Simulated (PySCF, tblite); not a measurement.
# C₄H₃BF₂O: geometry, infrared bands and NMR shifts

Wanted: the infrared bands and NMR shifts of C₄H₃BF₂O (`CC(=O)C#CB(F)F`), by calculation.

Computed with tblite 0.8.0 and PySCF 2.14.0, with density-fitted response routines of our own, on a single molecule in the gas phase. Atoms are numbered from 0 throughout.

### Step 1. The molecule as given

11 atoms, charge 0, multiplicity 1; geometry from: force field or distance geometry start.

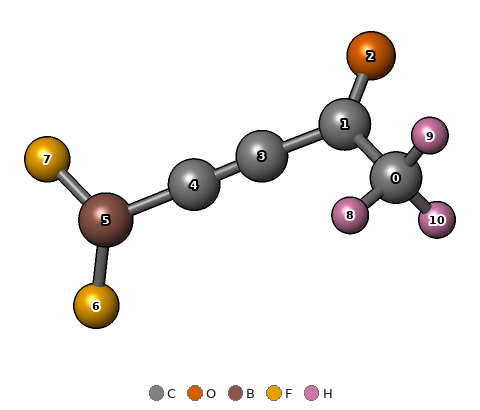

The starting geometry (carbon grey, oxygen orange, boron brown, fluorine amber, hydrogen pink), atoms numbered; sticks join atoms by distance.

### Step 2. Geometry optimisation with GFN2-xTB

What the job is given:

```
{"job": {"kind": "relax", "xc": "GFN2-xTB", "basis": "xTB"}, "charge": 0, "multiplicity": 1}
C     -2.138600    -0.318800    -0.334000
C     -1.166800     0.687000     0.194200
O     -1.522500     1.744900     0.770500
C      0.245400     0.382400     0.042000
C      1.412600     0.097800    -0.065000
B      2.906000    -0.252900    -0.259600
F      3.421000    -1.537800     0.151700
F      3.846900     0.860300    -0.069700
H     -1.602400    -0.862400    -1.114100
H     -2.988900     0.216500    -0.781700
H     -2.407200    -1.014400     0.479500
```

On the command line:

```
$ OMP_NUM_THREADS=1 python probes_run.py task.json out
```

One launch serves the whole session: the jobs run in the order shown.

What it wrote:

```text
step      E/eV     max force
  0    -675.79297    3.809
  1    -676.30970    4.215
  2    -676.64131    2.978
  3    -676.72042    2.142
  4    -676.78273    0.810
  5    -676.81592    0.495
  6    -676.82478    0.167
  7    -676.82847    0.164
  8    -676.83039    0.179
  9    -676.83200    0.180
 10    -676.83374    0.155
 11    -676.83587    0.135
 12    -676.83790    0.123
 13    -676.83938    0.099
 14    -676.84026    0.072
 15    -676.84096    0.073
 16    -676.84171    0.078
 17    -676.84256    0.093
 18    -676.84337    0.074
 19    -676.84397    0.061
 20    -676.84443    0.066
 21    -676.84492    0.076
 22    -676.84551    0.073
 23    -676.84611    0.071
 24    -676.84656    0.053
 25    -676.84692    0.061
 26    -676.84737    0.074
 27    -676.84799    0.075
 28    -676.84857    0.060
 29    -676.84894    0.049
 30    -676.84916    0.048
 31    -676.84943    0.053
 32    -676.84987    0.063
 33    -676.85052    0.071
 34    -676.85133    0.069
 35    -676.85218    0.080
 36    -676.85302    0.078
 37    -676.85383    0.072
 38    -676.85451    0.078
 39    -676.85504    0.079
 40    -676.85553    0.070
 41    -676.85616    0.089
 42    -676.85701    0.102
 43    -676.85781    0.098
 44    -676.85825    0.091
 45    -676.85888    0.069
 46    -676.85933    0.075
 47    -676.85985    0.053
 48    -676.86026    0.041
 49    -676.86062    0.055
 50    -676.86100    0.112
 51    -676.86150    0.077
 52    -676.86264    0.143
 53    -676.86460    0.093
 54    -676.86666    0.121
 55    -676.86878    0.126
 56    -676.87094    0.127
 57    -676.87290    0.132
 58    -676.87399    0.112
 59    -676.87333    0.226
 60    -676.87504    0.077
 61    -676.87538    0.063
 62    -676.87582    0.060
 63    -676.87624    0.069
 64    -676.87640    0.046
 65    -676.87665    0.040
 66    -676.87685    0.041
 67    -676.87712    0.052
 68    -676.87749    0.061
 69    -676.87811    0.080
 70    -676.87903    0.089
 71    -676.88030    0.080
 72    -676.88162    0.068
 73    -676.88135    0.250
 74    -676.88156    0.189
 75    -676.88362    0.058
 76    -676.88398    0.096
 77    -676.88446    0.068
 78    -676.88540    0.068
 79    -676.88604    0.049
 80    -676.88669    0.045
 81    -676.88637    0.154
 82    -676.88694    0.031
 83    -676.88701    0.023
 84    -676.88706    0.017
 85    -676.88713    0.010
```

Relaxation path: (not every step is listed)

```csv
step,energy from step 0 (eV),largest force (eV/Å)
0,0.0000,3.8093
1,-0.5167,4.2153
2,-0.8483,2.9780
3,-0.9275,2.1417
4,-0.9898,0.8097
5,-1.0230,0.4945
6,-1.0318,0.1669
7,-1.0355,0.1642
8,-1.0374,0.1795
15,-1.0480,0.0731
22,-1.0525,0.0725
29,-1.0560,0.0495
36,-1.0601,0.0781
43,-1.0648,0.0985
50,-1.0680,0.1121
57,-1.0799,0.1318
64,-1.0834,0.0462
71,-1.0873,0.0797
78,-1.0924,0.0680
80,-1.0937,0.0450
81,-1.0934,0.1539
82,-1.0940,0.0312
83,-1.0940,0.0227
84,-1.0941,0.0173
85,-1.0942,0.0098
```

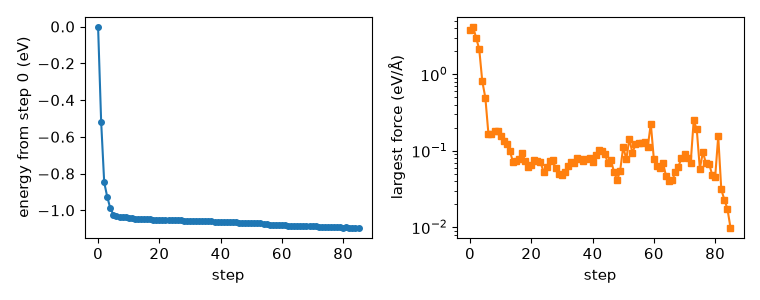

Energy and force, step by step.

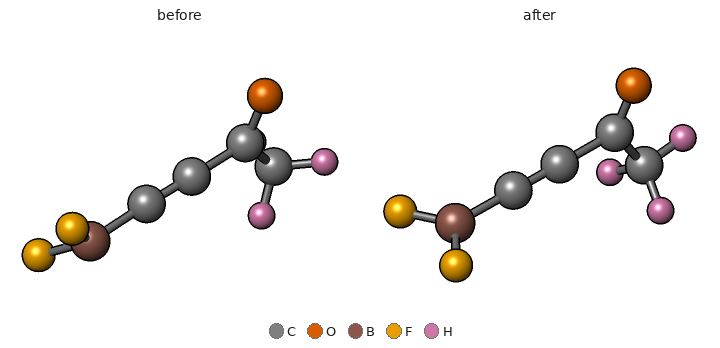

Before and after, at one scale.

Close pairs (by a distance rule), those that changed most:

```
  bond  before (Å)  after (Å)  change (Å)
 B5–F7       1.470      1.314      -0.156
 B5–F6       1.444      1.314      -0.130
 C1–O2       1.256      1.203      -0.053
 C4–B5       1.546      1.517      -0.029
C0–H10       1.104      1.088      -0.015
 C0–H9       1.100      1.087      -0.013
 C0–C1       1.495      1.505      +0.010
 C1–C3       1.453      1.445      -0.007
```

The final coordinates are the input of the step that follows.

### Step 3. Infrared spectrum with GFN2-xTB

What the job is given:

```
{"job": {"kind": "ir", "xc": "GFN2-xTB", "basis": "xTB"}, "charge": 0, "multiplicity": 1}
C     -2.052280    -0.263078    -0.454043
C     -1.178986     0.726830     0.269631
O     -1.577637     1.692880     0.865816
C      0.223907     0.391866     0.174290
C      1.397533     0.105155     0.101259
B      2.867895    -0.260292     0.017165
F      3.438360    -1.068709     0.882198
F      3.654234     0.196452    -0.930872
H     -1.832185    -0.223268    -1.519741
H     -3.098976    -0.024090    -0.286090
H     -1.836442    -1.271077    -0.105656
```

What it wrote:

```text
mode    cm-1     km/mol
  1      27.3      3.45
  2      71.4      4.27
  3      72.9      2.25
  4      95.3      0.12
  5     191.2      1.98
  6     205.0      0.03
  7     298.4      3.36
  8     435.6     26.05
  9     455.5      5.59
 10     534.2    105.47
 11     564.5     20.79
 12     568.6      5.60
 13     639.6      2.99
 14     890.6     11.77
 15     977.4     12.44
 16     986.2     19.63
 17    1161.6     58.89
 18    1287.7    471.91
 19    1292.5    683.64
 20    1361.4     32.94
 21    1440.2     15.42
 22    1441.7     12.91
 23    1753.7    335.12
 24    2272.7     24.93
 25    3023.6      3.91
 26    3035.2      3.05
 27    3061.2      7.19
```

The strongest bands and the atoms that carry them (share of the mass-weighted mode):

```csv
cm⁻¹,km/mol,atoms
436,26.1,"C3 19 %, O2 15 %, F7 14 %, F6 13 %"
534,105.5,"B5 72 %, C4 18 %"
1162,58.9,"C1 54 %, H9 16 %, C0 13 %"
1288,471.9,"B5 72 %, F6 20 %"
1292,683.6,"B5 67 %, F7 16 %"
1361,32.9,"H8 30 %, H10 29 %, H9 22 %, C0 20 %"
1754,335.1,"C1 61 %, O2 38 %"
2273,24.9,"C3 50 %, C4 49 %"
```

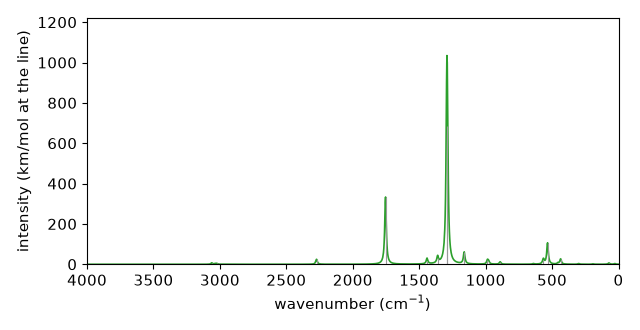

The infrared spectrum from these modes, unscaled. Lines are broadened to a width of 14 cm⁻¹ (Lorentzian).

### Step 4. NMR shieldings: PBE0/pcSseg-1

Settings changed since step 3:

```diff
@@ -1,2 +1,2 @@
-{"job": {"kind": "ir", "xc": "GFN2-xTB", "basis": "xTB"}, "charge": 0, "multiplicity": 1}
+{"job": {"kind": "nmr", "xc": "PBE0", "basis": "pcSseg-1"}, "charge": 0, "multiplicity": 1}
 C     -2.052280    -0.263078    -0.454043
```

Method: GIAO PBE0/pcSseg-1 NMR shielding, non-relativistic, gas phase.

What it wrote:

```text
coarse grid: 10552 points
cycle   1  E = -453.2783442996  dE =  1.251e+00  |g| = 9.812e-01  |ddm| = 3.557e+00
cycle   2  E = -452.7591783784  dE =  5.192e-01  |g| = 1.920e+00  |ddm| = 3.085e+00
cycle   3  E = -453.4388759509  dE = -6.797e-01  |g| = 2.999e-01  |ddm| = 2.446e+00
cycle   4  E = -453.4566423902  dE = -1.777e-02  |g| = 7.686e-02  |ddm| = 3.107e-01
cycle   5  E = -453.4574785190  dE = -8.361e-04  |g| = 2.360e-02  |ddm| = 7.695e-02
cycle   6  E = -453.4575929082  dE = -1.144e-04  |g| = 6.196e-03  |ddm| = 2.177e-02
cycle   7  E = -453.4575986446  dE = -5.736e-06  |g| = 3.295e-03  |ddm| = 6.569e-03
cycle   8  E = -453.4576009024  dE = -2.258e-06  |g| = 1.086e-03  |ddm| = 2.625e-03
final grid: 106576 points
cycle   9  E = -453.5243524664  dE = -4.005e-05  |g| = 1.159e-02  |ddm| = 3.682e-02
cycle  10  E = -453.5242714344  dE =  8.103e-05  |g| = 2.350e-02  |ddm| = 3.184e-02
cycle  11  E = -453.5243779486  dE = -1.065e-04  |g| = 1.641e-03  |ddm| = 2.351e-02
cycle  12  E = -453.5243784675  dE = -5.188e-07  |g| = 2.541e-04  |ddm| = 1.366e-03
cycle  13  E = -453.5243784787  dE = -1.125e-08  |g| = 1.082e-04  |ddm| = 3.411e-04
cycle  14  E = -453.5243784809  dE = -2.108e-09  |g| = 2.777e-05  |ddm| = 9.207e-05
cycle  15  E = -453.5243784809  dE = -8.993e-11  |g| = 1.608e-05  |ddm| = 3.140e-05
converged SCF energy = -453.5243784809

GIAO shielding tensors (ppm)
atom      isotropic    diamagn.    paramagn.     s11        s22        s33       span
  0 C      150.879     253.931    -103.052    124.739    135.077    192.820     68.080
  1 C        0.607     246.190    -245.583   -104.674      6.798     99.697    204.371
  2 O     -372.366     397.591    -769.957  -1004.463   -474.344    361.709   1366.172
  3 C       79.797     266.922    -187.125    -26.530      3.367    262.553    289.082
  4 C       96.531     259.541    -163.011     26.230     41.884    221.478    195.249
  5 B       83.843     196.141    -112.298     77.393     86.666     87.469     10.076
  6 F      240.855     466.899    -226.045     61.261    292.749    368.554    307.293
  7 F      241.520     466.311    -224.791     62.198    293.240    369.122    306.924
  8 H       29.236      29.670      -0.434     26.430     28.937     32.342      5.913
  9 H       29.476      28.774       0.702     26.481     27.303     34.646      8.165
 10 H       29.198      30.154      -0.956     26.274     29.406     31.913      5.639
```

Run time: 14 s. Hardware: 1 thread of Arm Neoverse V1, shared host; peak memory 0.7 GiB.

The references, computed at this level on geometries of the same kind, shield at (ppm): ¹H TMS 31.72, ¹³C TMS 186.9, ¹⁹F CFCl3 170.9, ¹⁷O H2O 336.1, ¹¹B BF3·OEt2 100.1. Their shielding less the atom's gives the shift. The references are single molecules in the gas phase, so shifts against H2O, NH3, PH3, H3PO4 or CFCl3 are not on the usual liquid scales and can be off by tens of ppm. Atoms listed in one row are averaged.

```
      atoms                                  environment  σ (ppm)  δ (ppm)  δ scaled to CDCl3
         C1                  carbonyl carbon of an ynone      0.6    186.3              179.9
         C3                                alkyne carbon     79.8    107.1              102.6
         C4                                alkyne carbon     96.5     90.4               86.3
         C0                methyl carbon α to a carbonyl    150.9     36.0               33.3
H8, H9, H10  hydrogen on a methyl carbon α to a carbonyl    29.30     2.41               2.38
         O2                                ketone oxygen   -372.4    708.4                  –
         B5                       boron bonded to C, 2 F     83.8     16.2                  –
     F6, F7                         fluorine bonded to B    241.2    -70.2                  –
```

The scaled column applies a straight-line fit of computed shieldings to shifts measured in CDCl3, and one for carbons that bear F (root-mean-square error 0.16 ppm for H, 1.9 ppm for C).

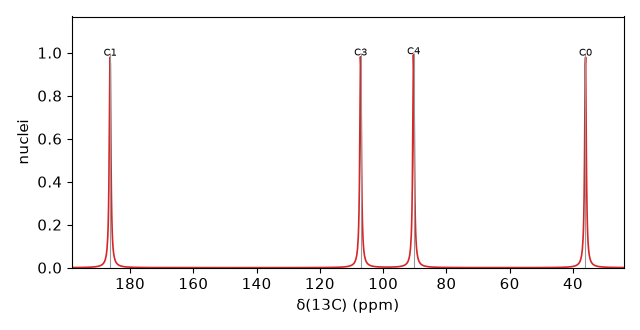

¹³C lines at the computed shifts, without couplings. Lines are broadened to a width of 0.60 ppm (Lorentzian).

Charges from the same density, by scheme (e):

| atoms | Mulliken | IAO | Hirshfeld | ESP fit |
| --- | --- | --- | --- | --- |
| C0 | -0.28 | -0.47 | -0.12 | -0.68 |
| C1 | 0.15 | 0.38 | 0.18 | 0.79 |
| O2 | -0.32 | -0.37 | -0.21 | -0.47 |
| C3 | 0.07 | -0.01 | 0.00 | -0.16 |
| C4 | -0.21 | -0.17 | -0.10 | -0.33 |
| B5 | 0.68 | 0.73 | 0.33 | 0.88 |
| F6, F7 | -0.27 | -0.30 | -0.13 | -0.31 |

ESP fit charges:

```csv
atom,value (e)
C0,-0.68
C1,0.79
O2,-0.47
C3,-0.16
C4,-0.33
B5,0.88
F6,-0.31
F7,-0.31
H8,0.20
H9,0.18
H10,0.20
```

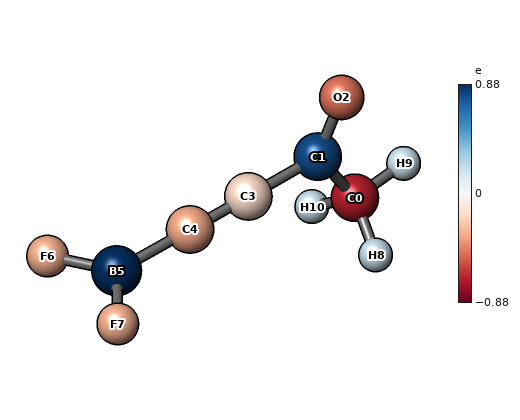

ESP fit charges, as colours on the atoms.

Mayer bond orders: C0–C1 1.03, C1–O2 2.00, C1–C3 0.93, C3–C4 2.42, C4–B5 1.03, B5–F6 1.15, B5–F7 1.15.

### Step 5. Results

| quantity | value |
| --- | --- |
| strongest single infrared mode (GFN2-xTB) | 1292 cm⁻¹, 684 km/mol |
| zero-point energy (GFN2-xTB) | 40.2 kcal/mol |
| ¹³C shifts against TMS (PBE0/pcSseg-1) | 186.3, 107.1, 90.4, 36.0 ppm |
| ¹H shifts against TMS (PBE0/pcSseg-1, means over atoms taken as alike) | 2.41 ppm |
| ¹⁷O shifts against H2O (PBE0/pcSseg-1) | 708.4 ppm |
| ¹¹B shifts against BF3·OEt2 (PBE0/pcSseg-1) | 16.2 ppm |
| ¹⁹F shifts against CFCl3 (PBE0/pcSseg-1, means over atoms taken as alike) | -70.2 ppm |

**Reading.** Over 85 steps the energy fell by 1.094 eV; of the close pairs, B5–F7 changed most, 1.470 to 1.314 Å. No mode is imaginary among the 27: a minimum at this level. The strongest single mode, at 1292 cm⁻¹, moves mainly B5. GFN2-xTB is a fitted tight-binding method: band positions and strengths are rough. Its intensities can rank the bands wrongly. At PBE0/pcSseg-1: The largest span, 1366 ppm, is at O2, where the paramagnetic term is -770 ppm.
